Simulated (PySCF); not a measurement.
Run report: BSiN2H7, NMR shielding calculation

- system: BSiN2H7, SMILES NBN[SiH3]
- method: GIAO PBE0/pcSseg-2 NMR shielding, non-relativistic, gas phase (PySCF 2.14.0)

The geometry comes from this level: GFN2-xTB. Figures and captions count atoms from 1; the log counts them from 0 in places.

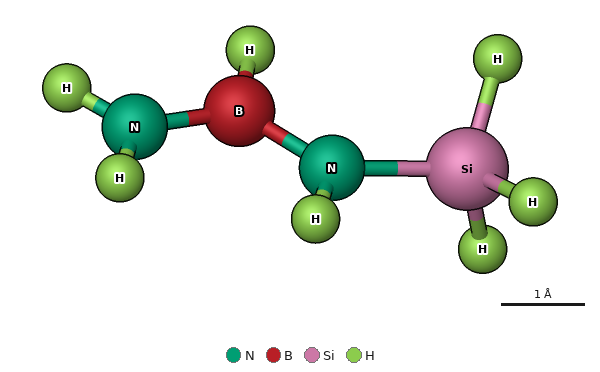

The input geometry (ball-and-stick view, seen at a tilt).

Key numbers:

```tsv
quantity	value
outcome	converged
total energy	−427.936513 hartree
HOMO	−7.11 eV
LUMO	0.30 eV
dipole moment	1.90 D
isotropic shielding, N	189.0 to 203.5 ppm
isotropic shielding, B	72.1 ppm
isotropic shielding, Si	394.6 ppm
isotropic shielding, H	26.8 to 29.9 ppm
hardware	1 CPU thread, shared host
wall time	36 s
peak memory	0.85 GiB
```

Input file:
```
{"job": {"kind": "nmr", "xc": "PBE0", "basis": "pcSseg-2", "pop": false}, "charge": 0, "multiplicity": 1}
N      2.193376     0.079135    -0.180504
B      0.883999     0.398611     0.184523
N     -0.212998    -0.257665    -0.432160
Si    -1.903753    -0.118977    -0.110398
H      2.425828    -0.612988    -0.872554
H      3.002319     0.521238     0.216446
H      0.689661     1.216740     0.998426
H      0.037650    -0.952064    -1.121092
H     -2.575957    -0.562115    -1.337590
H     -2.305134    -0.982290     1.010975
H     -2.229567     1.273045     0.194804
```

The first line tells a small driver script what to run in PySCF; the rest is the geometry in Å.

Run as:
```bash
OMP_NUM_THREADS=1 python <driver script> task.json out
```

Log:
```
coarse grid: 9176 points
cycle   1  E = -427.8645341352  dE =  2.167e-01  |g| = 5.341e-01  |ddm| = 2.211e+00
cycle   2  E = -427.8186933369  dE =  4.584e-02  |g| = 7.060e-01  |ddm| = 7.629e-01
cycle   3  E = -427.9275307061  dE = -1.088e-01  |g| = 5.651e-02  |ddm| = 4.563e-01
cycle   4  E = -427.9280912314  dE = -5.605e-04  |g| = 2.695e-02  |ddm| = 4.599e-02
cycle   5  E = -427.9282386154  dE = -1.474e-04  |g| = 8.500e-03  |ddm| = 1.760e-02
cycle   6  E = -427.9282530815  dE = -1.447e-05  |g| = 2.023e-03  |ddm| = 4.983e-03
cycle   7  E = -427.9282540241  dE = -9.427e-07  |g| = 2.481e-04  |ddm| = 1.615e-03
final grid: 82728 points
cycle   8  E = -427.9365015692  dE = -5.810e-05  |g| = 7.276e-03  |ddm| = 2.651e-02
cycle   9  E = -427.9364923471  dE =  9.222e-06  |g| = 9.913e-03  |ddm| = 8.851e-03
cycle  10  E = -427.9365125955  dE = -2.025e-05  |g| = 4.039e-04  |ddm| = 5.065e-03
cycle  11  E = -427.9365126202  dE = -2.470e-08  |g| = 2.435e-04  |ddm| = 4.100e-04
cycle  12  E = -427.9365126325  dE = -1.230e-08  |g| = 6.714e-05  |ddm| = 1.500e-04
cycle  13  E = -427.9365126334  dE = -8.595e-10  |g| = 1.838e-05  |ddm| = 4.359e-05
```

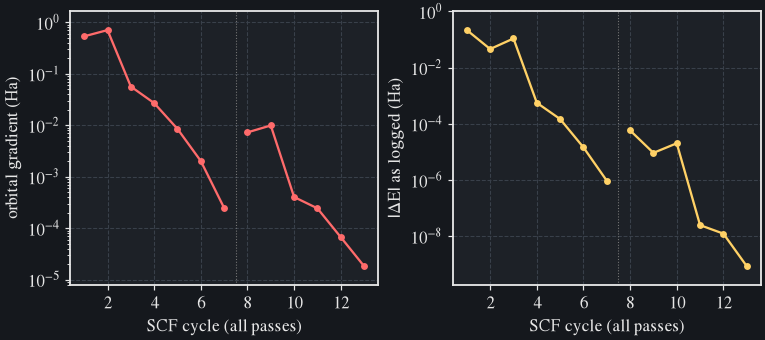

Convergence of the self-consistent field: orbital gradient and size of the energy change against the SCF cycle. The dotted line marks the change from a coarse to the final integration grid. The first 7 cycles use a coarse grid, the final grid takes over at cycle 8, and the field converges after 13 cycles in all.

```
converged SCF energy = -427.9365126334

GIAO shielding tensors (ppm)
atom      isotropic    diamagn.    paramagn.     s11        s22        s33       span
  0 N      189.024     317.390    -128.366    123.087    207.415    236.570    113.483
  1 B       72.131     193.606    -121.476     40.556     64.705    111.131     70.575
  2 N      203.506     323.000    -119.494    135.266    228.542    246.709    111.443
  3 Si     394.650     877.678    -483.028    354.804    373.208    455.937    101.133
  4 H       29.201      32.316      -3.115     24.195     26.954     36.455     12.260
  5 H       28.808      30.171      -1.363     23.602     25.337     37.485     13.884
  6 H       27.439      31.114      -3.676     25.635     27.829     28.852      3.217
  7 H       29.942      34.774      -4.832     23.480     29.711     36.635     13.155
  8 H       26.933      28.950      -2.018     23.766     25.441     31.591      7.825
  9 H       26.787      28.905      -2.118     23.327     24.993     32.041      8.714
 10 H       26.831      29.134      -2.303     23.801     25.500     31.191      7.390
```

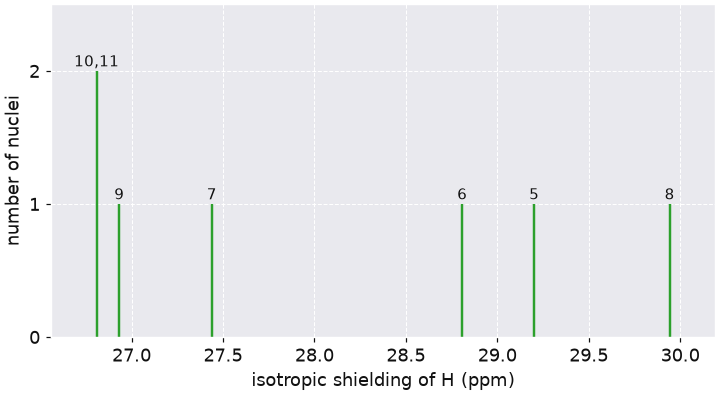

Isotropic shieldings of the hydrogen nuclei in this fixed geometry, labelled by atom number; shielding grows to the right, so chemical shift grows to the left. The least shielded is H10 (26.8 ppm), the most shielded H8 (29.9 ppm).

Hardware used: one thread of Arm Neoverse N1. The machine was shared with other jobs.
